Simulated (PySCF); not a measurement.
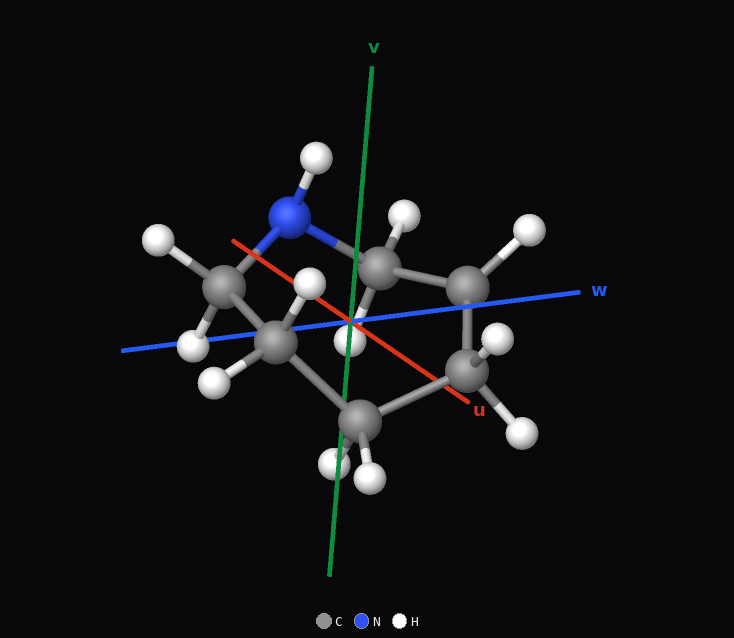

The lines u, v and w are the principal axes of the g tensor. Charge 0, doublet. The computed structure is the end point of a GFN2-xTB optimisation. No frequency run is at hand to confirm it as a minimum. Properties computed with UKS B3LYP, pcH-1 on C H N, non-relativistic, mean-field spin-orbit, GIAO (PySCF 2.14.0).

Question. Along which axis does g lie farthest from the free-electron value?

Answer. Along w: the shift is 465 ppm.

Give the principal values and shifts.

```csv
axis,g,shift (ppm)
u,2.00216,−160
v,2.00238,64
w,2.00278,465
```

Cost: the PySCF run behind this (19 atoms in its input) took 74 s (wall time) on one thread of Arm Neoverse V2, with a peak memory of 1 GiB. The host was shared with other jobs, which can slow a run.
